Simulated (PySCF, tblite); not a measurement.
# C₇H₁₃BF₂: geometry, infrared bands and NMR shifts

Aim: predict the infrared bands and NMR shifts of C₇H₁₃BF₂ (`CCCC/C(C)=C\B(F)F`).

Programs: tblite 0.8.0 and PySCF 2.14.0, with density-fitted response routines of our own. Each step states its level of theory. These are calculated values for one molecule in the gas phase, unless marked as measured. Atoms are numbered from 0 throughout.

**1. The molecule as given**

23 atoms, charge 0, multiplicity 1; geometry from: force field or distance geometry start.

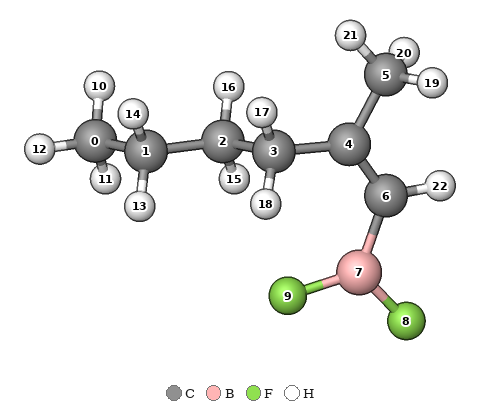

The starting geometry (carbon grey, boron pink, fluorine green, hydrogen white), atoms numbered.

**2. Geometry optimisation with GFN2-xTB**

Job settings and geometry (Å):

```
{"job": {"kind": "relax", "xc": "GFN2-xTB", "basis": "xTB"}, "charge": 0, "multiplicity": 1}
C     -3.214500    -0.878700    -0.188400
C     -2.140000    -0.167000     0.608100
C     -0.821000    -0.078600    -0.176800
C      0.257400     0.648700     0.621100
C      1.563200     0.687400    -0.132000
C      1.909900     1.948500    -0.892800
C      2.437200    -0.341800    -0.196800
B      2.293600    -1.747300     0.513900
F      3.342500    -2.732100     0.339900
F      1.127700    -2.111500     1.303600
H     -3.439500    -0.315700    -1.123400
H     -2.908800    -1.911800    -0.443100
H     -4.159600    -0.929400     0.424500
H     -1.954100    -0.740800     1.554200
H     -2.491700     0.857200     0.886400
H     -0.493800    -1.096200    -0.440700
H     -1.012500     0.494200    -1.117100
H     -0.088600     1.669900     0.846200
H      0.406000     0.166000     1.625800
H      2.857400     2.383600    -0.474800
H      2.057500     1.723600    -1.962300
H      1.111000     2.714200    -0.808700
H      3.355900    -0.215600    -0.756700
```

On the command line:

```console
$ OMP_NUM_THREADS=1 python probes_run.py task.json out
```

The driver reads the jobs from task.json and runs them one after another.

Log:

```text
step      E/eV     max force
  0    -881.01924    3.453
  1    -881.45309    2.417
  2    -881.64865    2.530
  3    -881.72175    0.569
  4    -881.74345    0.302
  5    -881.75446    0.175
  6    -881.75691    0.127
  7    -881.75988    0.089
  8    -881.76091    0.099
  9    -881.76213    0.074
 10    -881.76282    0.066
 11    -881.76341    0.061
 12    -881.76390    0.050
 13    -881.76435    0.050
 14    -881.76473    0.050
 15    -881.76514    0.052
 16    -881.76560    0.073
 17    -881.76605    0.069
 18    -881.76643    0.055
 19    -881.76680    0.057
 20    -881.76721    0.052
 21    -881.76768    0.065
 22    -881.76815    0.065
 23    -881.76863    0.055
 24    -881.76920    0.060
 25    -881.76986    0.060
 26    -881.77048    0.055
 27    -881.77094    0.048
 28    -881.77132    0.049
 29    -881.77175    0.051
 30    -881.77228    0.067
 31    -881.77285    0.062
 32    -881.77340    0.049
 33    -881.77393    0.050
 34    -881.77443    0.054
 35    -881.77486    0.048
 36    -881.77522    0.038
 37    -881.77557    0.038
 38    -881.77603    0.063
 39    -881.77659    0.068
 40    -881.77718    0.057
 41    -881.77770    0.058
 42    -881.77820    0.053
 43    -881.77878    0.049
 44    -881.77952    0.058
 45    -881.78034    0.062
 46    -881.78114    0.061
 47    -881.78198    0.060
 48    -881.78240    0.091
 49    -881.78299    0.039
 50    -881.78324    0.032
 51    -881.78366    0.032
 52    -881.78393    0.037
 53    -881.78423    0.029
 54    -881.78453    0.033
 55    -881.78491    0.037
 56    -881.78529    0.043
 57    -881.78569    0.052
 58    -881.78609    0.061
 59    -881.78656    0.061
 60    -881.78716    0.052
 61    -881.78800    0.068
 62    -881.78890    0.088
 63    -881.78986    0.085
 64    -881.79093    0.082
 65    -881.79256    0.109
 66    -881.79418    0.130
 67    -881.79580    0.163
 68    -881.79785    0.126
 69    -881.79943    0.095
 70    -881.80112    0.096
 71    -881.80203    0.054
 72    -881.80326    0.066
 73    -881.80448    0.071
 74    -881.80548    0.084
 75    -881.80633    0.080
 76    -881.80726    0.076
 77    -881.80879    0.069
 78    -881.81000    0.052
 79    -881.81049    0.051
 80    -881.81092    0.052
 81    -881.81137    0.051
 82    -881.81188    0.051
 83    -881.81225    0.050
 84    -881.81252    0.035
 85    -881.81275    0.034
 86    -881.81313    0.032
 87    -881.81336    0.028
 88    -881.81350    0.023
 89    -881.81358    0.022
 90    -881.81367    0.022
 91    -881.81381    0.026
 92    -881.81397    0.023
 93    -881.81409    0.021
 94    -881.81419    0.021
 95    -881.81431    0.027
 96    -881.81445    0.026
 97    -881.81459    0.028
 98    -881.81472    0.026
 99    -881.81485    0.026
100    -881.81496    0.024
101    -881.81507    0.021
102    -881.81515    0.017
103    -881.81523    0.016
104    -881.81528    0.014
105    -881.81533    0.014
106    -881.81537    0.012
107    -881.81540    0.010
```

Relaxation path: (not every step is listed)

| step | energy from step 0 (eV) | largest force (eV/Å) |
| --- | --- | --- |
| 0 | 0.0000 | 3.4535 |
| 1 | -0.4339 | 2.4169 |
| 2 | -0.6294 | 2.5300 |
| 3 | -0.7025 | 0.5687 |
| 4 | -0.7242 | 0.3024 |
| 5 | -0.7352 | 0.1747 |
| 6 | -0.7377 | 0.1273 |
| 7 | -0.7406 | 0.0893 |
| 8 | -0.7417 | 0.0990 |
| 17 | -0.7468 | 0.0689 |
| 26 | -0.7512 | 0.0554 |
| 35 | -0.7556 | 0.0483 |
| 44 | -0.7603 | 0.0577 |
| 53 | -0.7650 | 0.0290 |
| 62 | -0.7697 | 0.0882 |
| 71 | -0.7828 | 0.0539 |
| 80 | -0.7917 | 0.0515 |
| 89 | -0.7943 | 0.0218 |
| 98 | -0.7955 | 0.0257 |
| 102 | -0.7959 | 0.0172 |
| 103 | -0.7960 | 0.0163 |
| 104 | -0.7960 | 0.0138 |
| 105 | -0.7961 | 0.0140 |
| 106 | -0.7961 | 0.0119 |
| 107 | -0.7962 | 0.0098 |

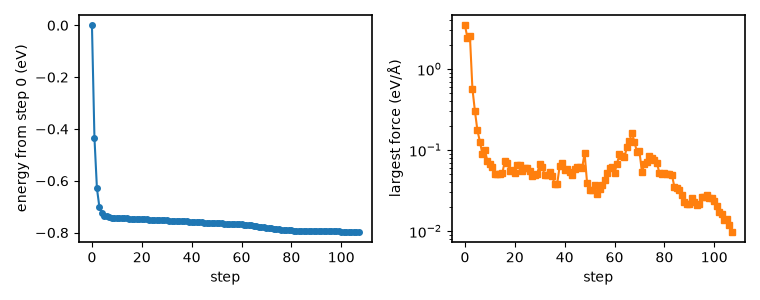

Energy and force, step by step.

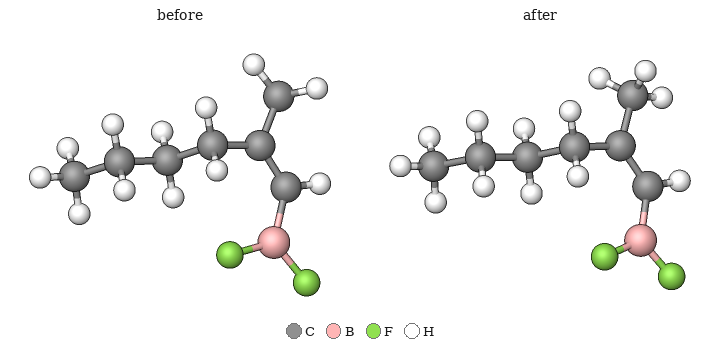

The geometry before (left) and after (right).

Close pairs (by a distance rule), those that changed most:

| bond | before (Å) | after (Å) | change (Å) |
| --- | --- | --- | --- |
| B7–F9 | 1.455 | 1.326 | -0.128 |
| B7–F8 | 1.449 | 1.327 | -0.123 |
| C6–B7 | 1.582 | 1.536 | -0.046 |
| C0–H12 | 1.128 | 1.087 | -0.040 |
| C3–H18 | 1.125 | 1.089 | -0.036 |
| C5–H19 | 1.123 | 1.090 | -0.033 |
| C1–H13 | 1.122 | 1.092 | -0.030 |
| C0–H10 | 1.114 | 1.088 | -0.026 |

The final coordinates are the input of the step that follows.

**3. Vibrational analysis with GFN2-xTB**

Job settings and geometry (Å):

```
{"job": {"kind": "ir", "xc": "GFN2-xTB", "basis": "xTB"}, "charge": 0, "multiplicity": 1}
C     -3.272582    -0.693137    -0.198247
C     -2.128681    -0.116692     0.626846
C     -0.825092    -0.076456    -0.165413
C      0.318127     0.529108     0.662265
C      1.578846     0.598997    -0.144482
C      1.754952     1.857460    -0.930943
C      2.484081    -0.393345    -0.192686
B      2.466479    -1.741629     0.542891
F      3.450749    -2.617204     0.386356
F      1.523906    -2.173594     1.369771
H     -3.444088    -0.093234    -1.089687
H     -3.042526    -1.709442    -0.509409
H     -4.190951    -0.710853     0.383612
H     -1.984090    -0.724224     1.522129
H     -2.387510     0.894903     0.948647
H     -0.546598    -1.088888    -0.462608
H     -0.972863     0.510549    -1.075049
H      0.029478     1.534005     0.978108
H      0.466468    -0.084503     1.549342
H      1.942157     2.688198    -0.250515
H      2.585095     1.785429    -1.627820
H      0.844258     2.088198    -1.480862
H      3.345633    -0.236660    -0.832169
```

Log:

```text
mode    cm-1     km/mol
  1      31.1      0.58
  2      41.9      0.12
  3      58.5      0.08
  4     103.4      0.09
  5     112.9      0.30
  6     134.6      0.07
  7     153.3      2.12
  8     172.1      0.41
  9     230.2      0.01
 10     252.7      0.99
 11     320.8      1.84
 12     342.3      3.47
 13     389.6      3.32
 14     447.0      4.88
 15     514.2     61.27
 16     548.9     13.66
 17     573.6     25.55
 18     774.8      8.24
 19     791.8      0.36
 20     834.8      2.11
 21     859.3     30.35
 22     911.7     15.77
 23     942.2      3.82
 24     949.2      1.87
 25    1011.6     22.28
 26    1018.9      7.44
 27    1061.9      3.39
 28    1098.6      4.19
 29    1104.2      0.41
 30    1126.3      9.22
 31    1164.5    121.86
 32    1213.2     44.14
 33    1245.5    243.71
 34    1255.4     14.01
 35    1267.7    128.20
 36    1280.3    175.01
 37    1281.3     82.76
 38    1320.5     34.16
 39    1353.3    127.84
 40    1363.8      1.61
 41    1393.7     19.93
 42    1416.0      1.41
 43    1468.8      9.60
 44    1469.7     15.17
 45    1488.1      6.38
 46    1492.1      0.33
 47    1497.0      2.06
 48    1503.7      3.08
 49    1506.3      2.07
 50    1656.3    262.32
 51    2962.5     11.76
 52    2969.9     13.57
 53    2975.2     45.75
 54    2988.4     28.57
 55    2994.2     50.22
 56    3001.9     26.76
 57    3023.8      6.46
 58    3026.4     15.43
 59    3030.0     71.01
 60    3037.2     54.50
 61    3041.1     32.68
 62    3044.4     20.22
 63    3054.0     45.88
```

The strongest bands and the atoms that carry them (share of the mass-weighted mode):

| cm⁻¹ | km/mol | atoms |
| --- | --- | --- |
| 1164 | 121.9 | H22 25 %, B7 19 %, C4 15 % |
| 1246 | 243.7 | B7 38 %, C4 15 % |
| 1268 | 128.2 | B7 27 %, H17 12 %, H16 11 % |
| 1280 | 175.0 | B7 26 %, H16 17 %, H15 12 % |
| 1281 | 82.8 | H13 24 %, H14 21 %, B7 15 % |
| 1353 | 127.8 | H22 31 %, C4 24 %, C6 11 %, B7 10 % |
| 1656 | 262.3 | C4 53 %, C6 41 % |
| 3030 | 71.0 | H10 79 % |

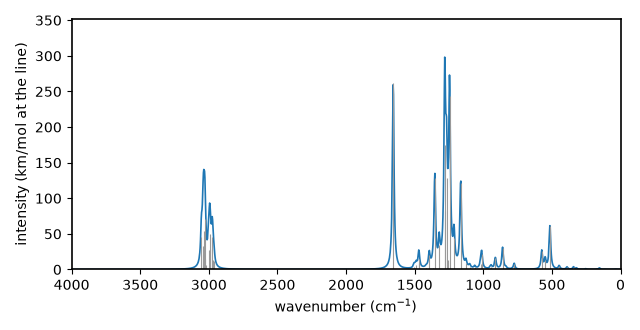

The infrared spectrum from these modes, unscaled. Lines are broadened to a width of 14 cm⁻¹ (Lorentzian).

**4. NMR shieldings: PBE0/pcSseg-1**

The job, as its differences from that of step 3:

```diff
@@ -1,2 +1,2 @@
-{"job": {"kind": "ir", "xc": "GFN2-xTB", "basis": "xTB"}, "charge": 0, "multiplicity": 1}
+{"job": {"kind": "nmr", "xc": "PBE0", "basis": "pcSseg-1"}, "charge": 0, "multiplicity": 1}
 C     -3.272582    -0.693137    -0.198247
```

Level: GIAO PBE0/pcSseg-1 NMR shielding, non-relativistic, gas phase.

Log:

```text
coarse grid: 18920 points
cycle   1  E = -498.4477161287  dE =  1.017e+00  |g| = 7.293e-01  |ddm| = 4.145e+00
cycle   2  E = -498.4074529889  dE =  4.026e-02  |g| = 9.279e-01  |ddm| = 1.064e+00
cycle   3  E = -498.5520493283  dE = -1.446e-01  |g| = 7.651e-02  |ddm| = 5.681e-01
cycle   4  E = -498.5531437478  dE = -1.094e-03  |g| = 2.876e-02  |ddm| = 8.646e-02
cycle   5  E = -498.5533292294  dE = -1.855e-04  |g| = 4.390e-03  |ddm| = 2.978e-02
cycle   6  E = -498.5533321862  dE = -2.957e-06  |g| = 2.800e-03  |ddm| = 6.338e-03
final grid: 182712 points
cycle   7  E = -498.6221095624  dE = -7.579e-05  |g| = 1.163e-02  |ddm| = 3.910e-02
cycle   8  E = -498.6220778191  dE =  3.174e-05  |g| = 1.604e-02  |ddm| = 2.374e-02
cycle   9  E = -498.6221424039  dE = -6.458e-05  |g| = 2.666e-03  |ddm| = 1.513e-02
cycle  10  E = -498.6221441766  dE = -1.773e-06  |g| = 2.373e-04  |ddm| = 2.324e-03
cycle  11  E = -498.6221441877  dE = -1.110e-08  |g| = 1.092e-04  |ddm| = 2.977e-04
cycle  12  E = -498.6221441904  dE = -2.610e-09  |g| = 2.863e-05  |ddm| = 1.127e-04
cycle  13  E = -498.6221441905  dE = -1.588e-10  |g| = 7.091e-06  |ddm| = 2.671e-05
converged SCF energy = -498.6221441905

GIAO shielding tensors (ppm)
atom      isotropic    diamagn.    paramagn.     s11        s22        s33       span
  0 C      169.852     245.097     -75.245    158.484    163.246    187.825     29.340
  1 C      157.916     248.290     -90.374    146.174    155.060    172.514     26.340
  2 C      146.636     252.831    -106.196    122.321    146.746    170.840     48.519
  3 C      144.976     251.688    -106.712    122.611    147.745    164.572     41.961
  4 C       -2.344     261.679    -264.024   -136.319    -30.163    159.450    295.769
  5 C      155.774     247.547     -91.773    133.039    149.131    185.151     52.112
  6 C       70.803     254.724    -183.920    -25.982     87.478    150.915    176.896
  7 B       77.143     194.332    -117.188     61.835     80.537     89.058     27.223
  8 F      249.337     465.537    -216.200    100.511    298.233    349.267    248.756
  9 F      261.725     474.738    -213.013    111.459    298.802    374.915    263.455
 10 H       30.800      29.155       1.644     26.521     29.184     36.694     10.172
 11 H       30.721      29.353       1.368     26.395     29.276     36.490     10.095
 12 H       30.430      26.570       3.860     25.795     27.475     38.022     12.228
 13 H       30.179      32.353      -2.174     25.410     30.457     34.670      9.260
 14 H       30.488      32.141      -1.654     25.625     30.544     35.295      9.670
 15 H       30.502      36.229      -5.727     26.208     31.551     33.748      7.541
 16 H       30.329      35.698      -5.369     25.603     32.084     33.300      7.697
 17 H       29.980      34.739      -4.759     26.203     30.206     33.533      7.330
 18 H       28.573      35.007      -6.434     25.101     28.320     32.300      7.199
 19 H       29.552      28.483       1.070     26.056     27.686     34.915      8.859
 20 H       29.794      29.886      -0.092     25.809     28.596     34.978      9.169
 21 H       29.473      31.290      -1.816     25.100     30.136     33.184      8.084
 22 H       26.221      31.499      -5.278     23.934     24.650     30.078      6.144
```

Wall time 49 s (1 thread of Arm Neoverse V1, shared host); peak memory 1.1 GiB.

Shifts follow as δ = σ(reference) − σ, with reference shieldings (ppm) from runs at the same level and on the same kind of geometry: 1H TMS 31.72, 13C TMS 186.9, 19F CFCl3 170.9, 11B BF3·OEt2 100.1. The references are single molecules in the gas phase, so shifts against H2O, NH3, PH3, H3PO4 or CFCl3 are not on the usual liquid scales and can be off by tens of ppm. Atoms listed in one row are averaged.

| atoms | environment | σ (ppm) | δ (ppm) | δ scaled to CDCl3 |
| --- | --- | --- | --- | --- |
| C4 | fully substituted alkene carbon | -2.3 | 189.3 | 182.8 |
| C6 | alkene CH | 70.8 | 116.1 | 111.4 |
| C3 | allylic sp3 CH2 | 145.0 | 41.9 | 39.0 |
| C2 | sp3 CH2 | 146.6 | 40.3 | 37.4 |
| C5 | allylic methyl carbon | 155.8 | 31.2 | 28.5 |
| C1 | sp3 CH2 | 157.9 | 29.0 | 26.4 |
| C0 | methyl carbon | 169.9 | 17.1 | 14.7 |
| H22 | hydrogen on an alkene CH | 26.22 | 5.50 | 5.29 |
| H17, H18 | hydrogen on an allylic sp3 CH2 | 29.28 | 2.44 | 2.41 |
| H19, H20, H21 | hydrogen on an allylic methyl carbon | 29.61 | 2.11 | 2.09 |
| H13, H14 | hydrogen on an sp3 CH2 | 30.33 | 1.38 | 1.41 |
| H15, H16 | hydrogen on an sp3 CH2 | 30.42 | 1.30 | 1.33 |
| H10, H11, H12 | hydrogen on a methyl carbon | 30.65 | 1.07 | 1.11 |
| B7 | boron bonded to C, 2 F | 77.1 | 22.9 | – |
| F8, F9 | fluorine bonded to B | 255.5 | -84.6 | – |

The scaled column applies a straight-line fit of computed shieldings to shifts measured in CDCl3, and one for carbons that bear F (root-mean-square error 0.16 ppm for H, 1.9 ppm for C).

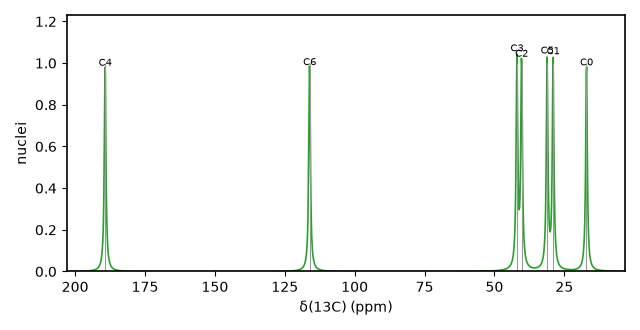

13C lines at the computed shifts, without couplings. Lines are broadened to a width of 0.69 ppm (Lorentzian).

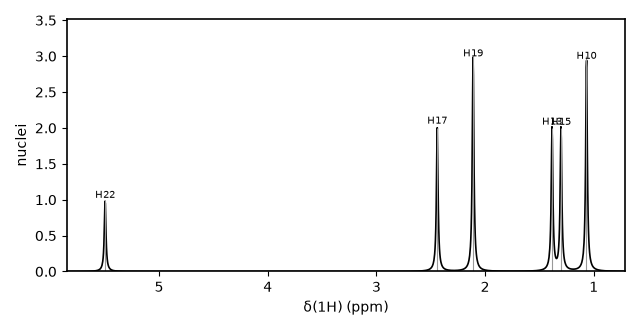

1H lines at the computed shifts, without couplings. Lines are broadened to a width of 0.02 ppm (Lorentzian).

Charges from the same density, by scheme (e):

| atoms | Mulliken | IAO | Hirshfeld | ESP fit |
| --- | --- | --- | --- | --- |
| C0 | -0.25 | -0.42 | -0.12 | -0.41 |
| C1 | -0.28 | -0.25 | -0.06 | 0.24 |
| C2 | -0.25 | -0.24 | -0.06 | 0.13 |
| C3 | -0.14 | -0.27 | -0.07 | -0.56 |
| C4 | -0.36 | 0.11 | 0.06 | 0.55 |
| C5 | -0.14 | -0.43 | -0.11 | -0.67 |
| C6 | -0.27 | -0.39 | -0.16 | -0.78 |
| B7 | 0.74 | 0.69 | 0.29 | 0.86 |
| F8, F9 | -0.30 | -0.32 | -0.14 | -0.33 |

Mulliken charges:

C0 -0.25; C1 -0.28; C2 -0.25; C3 -0.14; C4 -0.36; C5 -0.14; C6 -0.27; B7 0.74; F8 -0.29; F9 -0.31; H10 0.11; H11 0.11; H12 0.12; H13 0.12; H14 0.11; H15 0.13; H16 0.12; H17 0.12; H18 0.14; H19 0.14; H20 0.12; H21 0.13; H22 0.09

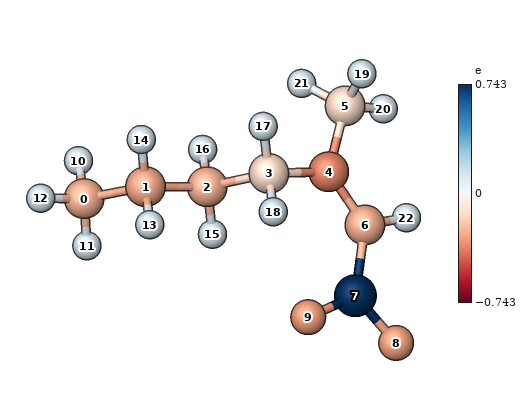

Mulliken charges, as colours on the atoms.

Mayer bond orders: C0–C1 1.06, C1–C2 1.04, C2–C3 1.00, C3–C4 1.06, C4–C5 1.07, C4–C6 1.81, C6–B7 1.03, B7–F8 1.11, B7–F9 1.07.

**5. Summary of results**

| quantity | value |
| --- | --- |
| strongest single infrared mode (GFN2-xTB) | 1656 cm⁻¹, 262 km/mol |
| zero-point energy (GFN2-xTB) | 119.7 kcal/mol |
| 13C shifts against TMS (PBE0/pcSseg-1) | 189.3, 116.1, 41.9, 40.3, 31.2, 29.0, 17.1 ppm |
| 1H shifts against TMS (PBE0/pcSseg-1, means over atoms taken as alike) | 5.50, 2.44, 2.11, 1.38, 1.30, 1.07 ppm |
| 11B shifts against BF3·OEt2 (PBE0/pcSseg-1) | 22.9 ppm |
| 19F shifts against CFCl3 (PBE0/pcSseg-1, means over atoms taken as alike) | -84.6 ppm |

**Reading.** Relaxing lowered the energy by 0.796 eV in 107 steps; the close pair that moved most is B7–F9, from 1.455 to 1.326 Å. All 63 modes are real, so the xTB geometry is a minimum. The strongest single mode, at 1656 cm⁻¹, moves mainly C4 and C6. Unscaled tight-binding wavenumbers are off by several per cent, some by more. Its intensities can rank the bands wrongly. The most deshielded hydrogen is H22 (hydrogen on an alkene CH), at 5.50 ppm: attached to an sp2 carbon and in the plane of the double bond. At PBE0/pcSseg-1: Shielding is most anisotropic at C4 (span 296 ppm, paramagnetic term -264 ppm).
